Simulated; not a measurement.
Geometry relaxation, with input and output: Cu16O3 (part 3 of 5)

The same run, continued: Cu16O3 (slab, 19 atoms in the cell); DFT PBE+D3(BJ), scalar-relativistic, plane waves, PAW, no spin polarisation; cutoff 420 eV, 4×4×1 k-mesh, Gaussian smearing of 0.1 eV. The structure derives from an entry of the Crystallography Open Database. The input holds or restrains some coordinates. It belongs to a series of runs on one base structure; here: 1 O3 a cell, upright, over a bridge Cu-Cu site.

Geometry of the input (Å; fractional positions):
```
5.0394  0.0000  0.0000
0.0000  5.0394  0.0000
0.0000  0.0000  25.5926
Cu 0.2500  0.2500  0.3126
Cu 0.2500  0.7500  0.3126
Cu 0.7500  0.2500  0.3126
Cu 0.7500  0.7500  0.3126
Cu 0.5000  0.5000  0.3822
Cu 0.5000  0.0000  0.3822
Cu 0.0000  0.5000  0.3822
Cu 0.0000  0.0000  0.3822
Cu 0.7500  0.7500  0.4533
Cu 0.7500  0.2500  0.4533
Cu 0.2500  0.7500  0.4533
Cu 0.2500  0.2500  0.4533
Cu 0.0000  0.0000  0.5224
Cu 0.0000  0.5000  0.5224
Cu 0.5000  0.0000  0.5224
Cu 0.5000  0.5000  0.5224
O  -0.0059  0.2517  0.6938
O  -0.1260  0.2869  0.6467
O  0.0000  0.2500  0.6060
```

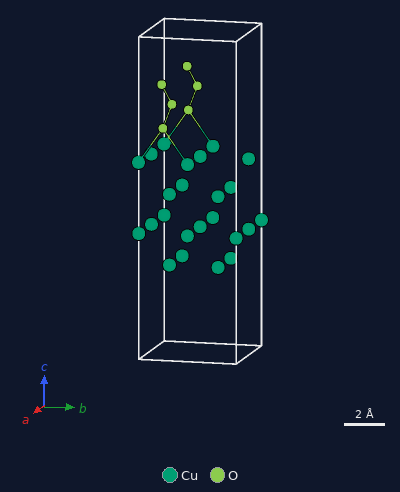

The geometry at step 3 of the log (ball-and-stick view of the cell of the calculation, with the vacuum cut short, seen slightly off an axis).

**Output, continued**
```
  k-point 0: bands = ["-111.4586", "-111.4524", "-111.4524", "-111.4468", "-111.4235", "-111.3884", "-111.3816", "-111.3135", "-111.2881", "-111.2814", "-111.2781", "-111.2726", "-111.0355", "-111.0296", "-111.0252", "-111.0147", "-68.8778", "-68.8731", "-68.8688", "-68.8655", "-68.8350", "-68.8328", "-68.8281", "-68.8077", "-68.8057", "-68.8055", "-68.8004", "-68.7995", "-68.7940", "-68.7906", "-68.7887", "-68.7795", "-68.7766", "-68.7716", "-68.7464", "-68.7371", "-68.7168", "-68.7163", "-68.7088", "-68.7010",
      "-68.6998", "-68.6798", "-68.6790", "-68.6698", "-68.6568", "-68.6507", "-68.6434", "-68.6393", "-68.6297", "-68.6161", "-68.6136", "-68.6000", "-68.4632", "-68.4605", "-68.4551", "-68.4507", "-68.3976", "-68.3946", "-68.3892", "-68.3848", "-68.3820", "-68.3764", "-68.3711", "-68.3579", "-21.3667", "-17.2495", "-14.4627", "-7.8009", "-6.6625", "-5.7198", "-5.2728", "-4.8856", "-4.6025", "-4.3178", "-3.9796", "-3.8643", "-3.8488", "-3.8487", "-3.8288", "-3.6014",
      "-3.5147", "-3.4139", "-3.2501", "-3.1719", "-3.1585", "-3.1346", "-3.1018", "-2.9565", "-2.8135", "-2.7969", "-2.7070", "-2.5660", "-2.3625", "-2.3551", "-2.2359", "-2.1068", "-2.0953", "-2.0715", "-2.0595", "-2.0421", "-1.9869", "-1.9617", "-1.9289", "-1.8781", "-1.8632", "-1.7463", "-1.7144", "-1.6995", "-1.6698", "-1.6679", "-1.6618", "-1.6569", "-1.6515", "-1.6362", "-1.6127", "-1.5167", "-1.3840", "-1.3279", "-1.2627", "-1.2151",
      "-1.1821", "-1.1473", "-1.1218", "-1.0082", "-0.9942", "-0.9155", "-0.8931", "-0.7921", "-0.7896", "-0.7771", "-0.7086", "-0.6982", "-0.6919", "-0.6884", "-0.6301", "-0.6206", "-0.5967", "-0.5843", "-0.4934", "-0.4817", "-0.4696", "-0.4502", "-0.4348", "-0.3849", "-0.3798", "-0.3277", "-0.3201", "-0.2957", "-0.2855", "-0.2760", "-0.1822", "-0.1180", "0.1128", "0.2275", "0.2548", "0.3136", "0.7050", "0.7838", "0.7867", "0.8804",
      "0.9500", "0.9914", "1.1685", "1.1687", "1.2184", "1.7543", "3.9777", "4.0809", "4.1829", "4.6411", "4.9985", "5.2613", "5.7670", "5.8823", "6.0884", "6.5365", "6.7125", "6.9064", "7.1620", "7.4833", "7.7201", "8.3593", "8.4415", "8.7562", "8.9441", "8.9596", "9.1520", "9.3979", "9.5673", "9.8822", "9.9178", "9.9567", "10.1635", "10.4094"]
  k-point 1: bands = ["-111.4577", "-111.4533", "-111.4516", "-111.4476", "-111.4235", "-111.3878", "-111.3822", "-111.3135", "-111.2877", "-111.2809", "-111.2786", "-111.2731", "-111.0349", "-111.0301", "-111.0251", "-111.0151", "-68.8732", "-68.8665", "-68.8663", "-68.8593", "-68.8332", "-68.8316", "-68.8265", "-68.8159", "-68.8131", "-68.8087", "-68.8031", "-68.7987", "-68.7960", "-68.7898", "-68.7854", "-68.7784", "-68.7732", "-68.7681", "-68.7453", "-68.7370", "-68.7260", "-68.7157", "-68.7089", "-68.6971",
      "-68.6928", "-68.6843", "-68.6761", "-68.6698", "-68.6596", "-68.6517", "-68.6476", "-68.6418", "-68.6293", "-68.6183", "-68.6143", "-68.6033", "-68.4598", "-68.4558", "-68.4537", "-68.4413", "-68.4071", "-68.3942", "-68.3940", "-68.3897", "-68.3814", "-68.3769", "-68.3709", "-68.3581", "-21.3613", "-17.2523", "-14.4880", "-7.4439", "-6.5058", "-5.4977", "-5.1404", "-4.9944", "-4.7348", "-4.5171", "-4.3029", "-3.9030", "-3.7268", "-3.6397", "-3.6277", "-3.4874",
      "-3.4154", "-3.4074", "-3.1330", "-3.1093", "-3.0562", "-3.0496", "-3.0461", "-2.9530", "-2.7331", "-2.7244", "-2.6677", "-2.5926", "-2.4066", "-2.3752", "-2.3451", "-2.2431", "-2.2155", "-2.1746", "-2.0240", "-2.0091", "-1.9837", "-1.9352", "-1.9062", "-1.9047", "-1.8888", "-1.8293", "-1.8088", "-1.7759", "-1.7294", "-1.6568", "-1.6440", "-1.6311", "-1.6155", "-1.5750", "-1.5704", "-1.5452", "-1.4210", "-1.4141", "-1.3558", "-1.2330",
      "-1.2028", "-1.1725", "-1.1414", "-1.1065", "-1.0781", "-1.0326", "-0.9247", "-0.9075", "-0.8860", "-0.8827", "-0.8565", "-0.8341", "-0.8022", "-0.7502", "-0.7380", "-0.6672", "-0.6439", "-0.6245", "-0.5894", "-0.5813", "-0.5331", "-0.5153", "-0.4644", "-0.4607", "-0.4527", "-0.4203", "-0.3853", "-0.3611", "-0.3563", "-0.3233", "-0.3090", "-0.2890", "-0.2050", "-0.1474", "-0.0688", "-0.0445", "0.2341", "0.4718", "0.7023", "1.0696",
      "1.3182", "1.3931", "1.7884", "1.8998", "2.3635", "3.1815", "3.2292", "3.3072", "4.4132", "4.9716", "5.0462", "5.1554", "5.4202", "5.8041", "6.0442", "6.4512", "6.4740", "6.7712", "7.5200", "7.8591", "8.0647", "8.1201", "8.2011", "8.7412", "8.7805", "8.9037", "9.2117", "9.5364", "9.7890", "10.3013", "10.4604", "10.5856", "10.6455", "10.8007"]
  k-point 2: bands = ["-111.4558", "-111.4552", "-111.4499", "-111.4493", "-111.4234", "-111.3870", "-111.3830", "-111.3136", "-111.2874", "-111.2799", "-111.2795", "-111.2736", "-111.0340", "-111.0307", "-111.0249", "-111.0154", "-68.8698", "-68.8690", "-68.8445", "-68.8415", "-68.8405", "-68.8349", "-68.8271", "-68.8254", "-68.8231", "-68.8176", "-68.8008", "-68.7994", "-68.7964", "-68.7886", "-68.7822", "-68.7777", "-68.7716", "-68.7525", "-68.7505", "-68.7388", "-68.7369", "-68.7151", "-68.7090", "-68.6943",
      "-68.6896", "-68.6774", "-68.6707", "-68.6696", "-68.6661", "-68.6596", "-68.6514", "-68.6439", "-68.6288", "-68.6213", "-68.6133", "-68.6069", "-68.4584", "-68.4572", "-68.4332", "-68.4284", "-68.4221", "-68.4129", "-68.3932", "-68.3906", "-68.3807", "-68.3776", "-68.3707", "-68.3583", "-21.3559", "-17.2551", "-14.5128", "-6.6938", "-6.3131", "-6.0585", "-5.1316", "-4.9855", "-4.8214", "-4.4603", "-4.2947", "-4.1128", "-3.7635", "-3.3197", "-3.2847", "-3.2585",
      "-3.2536", "-3.1638", "-3.1253", "-3.0815", "-3.0789", "-2.9961", "-2.9952", "-2.8850", "-2.7700", "-2.7493", "-2.6775", "-2.5644", "-2.5287", "-2.4553", "-2.3062", "-2.2706", "-2.2617", "-2.1973", "-2.1869", "-2.1205", "-2.0775", "-2.0162", "-1.9107", "-1.8758", "-1.8621", "-1.8368", "-1.7931", "-1.7235", "-1.7175", "-1.6892", "-1.6763", "-1.6697", "-1.5896", "-1.5496", "-1.4960", "-1.4871", "-1.4638", "-1.4127", "-1.3669", "-1.3350",
      "-1.3279", "-1.2887", "-1.2379", "-1.2131", "-1.1635", "-1.1366", "-1.1284", "-1.1246", "-1.1236", "-1.0322", "-1.0172", "-0.9892", "-0.9838", "-0.8421", "-0.8285", "-0.8045", "-0.7810", "-0.7652", "-0.6743", "-0.6705", "-0.6647", "-0.6070", "-0.5816", "-0.5806", "-0.5386", "-0.4691", "-0.4334", "-0.4201", "-0.3909", "-0.3092", "-0.3054", "-0.2937", "-0.2784", "-0.1762", "-0.0485", "0.1762", "0.2088", "0.2796", "0.9185", "1.2778",
      "1.5809", "2.0345", "2.1871", "2.1903", "2.2611", "3.2638", "3.4263", "3.5150", "3.5294", "4.5663", "4.6344", "5.1340", "5.9225", "6.2382", "6.4776", "6.6788", "7.0846", "7.2549", "7.3792", "7.9271", "8.0744", "8.1547", "8.5918", "8.7110", "9.0140", "9.1307", "9.2888", "9.4680", "9.5212", "9.7476", "9.8359", "9.9781", "10.0951", "10.2233"]
  k-point 9: bands = ["-111.4530", "-111.4528", "-111.4523", "-111.4522", "-111.4232", "-111.3872", "-111.3829", "-111.3137", "-111.2861", "-111.2811", "-111.2775", "-111.2755", "-111.0336", "-111.0287", "-111.0269", "-111.0159", "-68.8418", "-68.8396", "-68.8390", "-68.8378", "-68.8362", "-68.8347", "-68.8340", "-68.8337", "-68.8223", "-68.8215", "-68.8194", "-68.8181", "-68.7965", "-68.7870", "-68.7814", "-68.7728", "-68.7693", "-68.7530", "-68.7504", "-68.7491", "-68.7372", "-68.6958", "-68.6948", "-68.6904",
      "-68.6893", "-68.6878", "-68.6836", "-68.6804", "-68.6632", "-68.6585", "-68.6547", "-68.6532", "-68.6267", "-68.6207", "-68.6180", "-68.6143", "-68.4329", "-68.4308", "-68.4270", "-68.4268", "-68.4250", "-68.4234", "-68.4172", "-68.4132", "-68.3804", "-68.3766", "-68.3716", "-68.3585", "-21.3539", "-17.2394", "-14.5295", "-6.2531", "-5.5184", "-5.1097", "-5.1024", "-5.0943", "-4.8566", "-4.6297", "-4.4177", "-4.3069", "-4.0450", "-3.5706", "-3.5620", "-3.5390",
      "-3.2459", "-2.8018", "-2.7862", "-2.7800", "-2.7782", "-2.7464", "-2.7045", "-2.6442", "-2.5667", "-2.5202", "-2.5136", "-2.5090", "-2.4923", "-2.3677", "-2.3597", "-2.3577", "-2.3569", "-2.3371", "-2.3214", "-2.3163", "-2.2917", "-2.2108", "-2.1962", "-2.1220", "-1.9860", "-1.9767", "-1.9134", "-1.9104", "-1.8735", "-1.8264", "-1.7517", "-1.7448", "-1.5713", "-1.5336", "-1.5252", "-1.3629", "-1.3229", "-1.2779", "-1.2756", "-1.2715",
      "-1.2701", "-1.2666", "-1.2591", "-1.2505", "-1.2015", "-1.1558", "-1.1297", "-1.1191", "-1.1089", "-1.1080", "-1.1051", "-1.0896", "-1.0777", "-1.0732", "-1.0414", "-1.0343", "-1.0098", "-0.9093", "-0.9003", "-0.8985", "-0.8728", "-0.8627", "-0.8301", "-0.7471", "-0.7151", "-0.7129", "-0.7035", "-0.5355", "-0.5135", "-0.4167", "-0.4069", "-0.3547", "-0.3516", "-0.2987", "-0.2548", "0.0299", "0.1651", "0.3267", "0.6070", "0.7533",
      "0.8231", "1.1572", "1.2520", "2.3992", "2.4512", "2.6622", "2.9800", "4.8291", "5.0421", "5.2400", "5.6668", "5.8566", "7.5730", "8.0153", "8.2884", "8.3866", "8.4171", "8.4290", "8.4631", "8.4905", "8.7333", "8.9708", "9.1875", "9.4469", "9.7823", "10.0029", "10.0416", "10.1376", "10.1786", "10.3102", "10.3339", "10.4691", "10.4827", "10.5192"]
--- Relaxed structure (40 steps of the walk, 40 accepted, 0 SCFs on fresh bases) ---
  F+E_penalty+E_count = -107702.34974431 eV   max|allowed force component| = 2.016e-2 eV/Å
  atoms:
    - { symbol: Cu, position: [0.25000000000000006, 0.25000000000000006, 0.3125908785] }
    - { symbol: Cu, position: [0.25000000000000006, 0.7500000000000001, 0.3125908785] }
    - { symbol: Cu, position: [0.7500000000000001, 0.25000000000000006, 0.3125908785] }
    - { symbol: Cu, position: [0.7500000000000001, 0.7500000000000001, 0.3125908785] }
    - { symbol: Cu, position: [0.5000000000000001, 0.5000000000000001, 0.3822082197000001] }
    - { symbol: Cu, position: [0.5000000000000001, 0.0, 0.3822082197000001] }
    - { symbol: Cu, position: [0.0, 0.5000000000000001, 0.3822082197000001] }
    - { symbol: Cu, position: [0.0, 0.0, 0.3822082197000001] }
    - { symbol: Cu, position: [0.7499141931354462, 0.7517043445940448, 0.4537562524592822] }
    - { symbol: Cu, position: [0.7499596887620763, 0.2520103699638634, 0.45249133584041845] }
    - { symbol: Cu, position: [0.24998328962833238, 0.7506905519566747, 0.453072518044581] }
    - { symbol: Cu, position: [0.25000629258898005, 0.2510100194360762, 0.451806334025645] }
    - { symbol: Cu, position: [0.0031024624479880063, 0.0009724921227966969, 0.5242190788443588] }
    - { symbol: Cu, position: [0.0024447824063638765, 0.5032738497810267, 0.5244823024411048] }
    - { symbol: Cu, position: [0.4974813269317865, 0.0012986468317158308, 0.524268129359934] }
    - { symbol: Cu, position: [0.49727677820247673, 0.5035411876774477, 0.5245294825450084] }
    - { symbol: O, position: [-0.2503551205522091, -0.3885799237460364, 0.579872553373778] }
    - { symbol: O, position: [-0.2492650533712177, -0.10471658104946982, 0.5796124669136773] }
    - { symbol: O, position: [0.249897038941882, 0.2520348644989458, 0.5569493972620158] }
```

**Trajectory as extended XYZ (Å, eV, eV/Å), 25 of the 40 frames kept, from step=1 to step=40**
```
19
Lattice="5.0394 0.0000 0.0000 0.0000 5.0394 0.0000 0.0000 0.0000 25.5926" Properties=species:S:1:pos:R:3:forces:R:3 step=1 energy=-107698.51765
Cu    1.2598    1.2598    8.0000   -0.0061  -0.0007   0.0604
Cu    1.2598    3.7795    8.0000   -0.0123   0.0004   0.0512
Cu    3.7795    1.2598    8.0000    0.0056  -0.0009   0.0668
Cu    3.7795    3.7795    8.0000    0.0127   0.0012   0.0517
Cu    2.5197    2.5197    9.7817   -0.0061  -0.0079  -0.0694
Cu    2.5197    0.0000    9.7817    0.0064   0.0075  -0.0668
Cu    0.0000    2.5197    9.7817    0.0066   0.0002  -0.0653
Cu    0.0000    0.0000    9.7817   -0.0071  -0.0006  -0.0687
Cu    3.7795    3.7795   11.6011    0.0232  -0.0081   0.0357
Cu    3.7795    1.2598   11.6011   -0.0001   0.0045  -0.0589
Cu    1.2598    3.7795   11.6011   -0.0326   0.0031   0.0256
Cu    1.2598    1.2598   11.6011   -0.0024  -0.0047  -0.0066
Cu    0.0000    0.0000   13.3685   -0.0462  -0.0997   0.2304
Cu    0.0000    2.5197   13.3685   -0.0157   0.0547   0.3169
Cu    2.5197    0.0000   13.3685   -0.0013  -0.0756  -0.0509
Cu    2.5197    2.5197   13.3685   -0.0385   0.0778  -0.0520
O    -0.0299    1.2686   17.7560   -0.2723   0.0460  -1.9491
O    -0.6347    1.4457   16.5508   -2.1462   0.6503   4.5025
O     0.0000    1.2598   15.5085    2.5310  -0.6473  -2.9508
19
Lattice="5.0394 0.0000 0.0000 0.0000 5.0394 0.0000 0.0000 0.0000 25.5926" Properties=species:S:1:pos:R:3:forces:R:3 step=3 energy=-107699.17714
Cu    1.2598    1.2598    8.0000    0.0111  -0.0016   0.0613
Cu    1.2598    3.7795    8.0000    0.0048   0.0009   0.0627
Cu    3.7795    1.2598    8.0000   -0.0128  -0.0017   0.0654
Cu    3.7795    3.7795    8.0000   -0.0047   0.0018   0.0608
Cu    2.5197    2.5197    9.7817   -0.0183   0.0342  -0.0067
Cu    2.5197    0.0000    9.7817   -0.0031  -0.0414   0.0073
Cu    0.0000    2.5197    9.7817    0.0055  -0.0175  -0.0040
Cu    0.0000    0.0000    9.7817   -0.0121   0.0089  -0.0136
Cu    3.7819    3.7754   11.6137    0.0637  -0.0109   0.0100
Cu    3.7800    1.2589   11.6089   -0.0312   0.0028  -0.0587
Cu    1.2478    3.7769   11.6138   -0.0637  -0.0033   0.0133
Cu    1.2511    1.2579   11.6123    0.0361  -0.0020  -0.1018
Cu   -0.0099   -0.0164   13.4088   -0.0637   0.0549   0.3715
Cu   -0.0066    2.5241   13.4223   -0.0169  -0.1342   0.5253
Cu    2.5140   -0.0095   13.3679    0.0223  -0.0486  -0.0368
Cu    2.5101    2.5249   13.3695    0.0095   0.0472  -0.0219
O     0.0760    1.2069   17.4582   -0.5497   0.2680  -0.7652
O    -0.5017    1.5868   16.3601   -0.2459  -0.0748   1.9498
O     0.2455    1.3144   15.2601    0.8733  -0.0847  -2.1194
```

A run of the PBE+D3(BJ) relaxation behind this (19 atoms in its input) took 30 min of wall time on 4 threads of Intel Xeon Platinum 8488C (Sapphire Rapids), with a peak memory of 3 GiB. Launch command: `dft run input.yaml --threads 4 --pin off --max-ram 12288MiB --backend cpu --events-out ev --progress --plain --runs-dir out`. The host was shared, so the time is rough. The program was a development build.
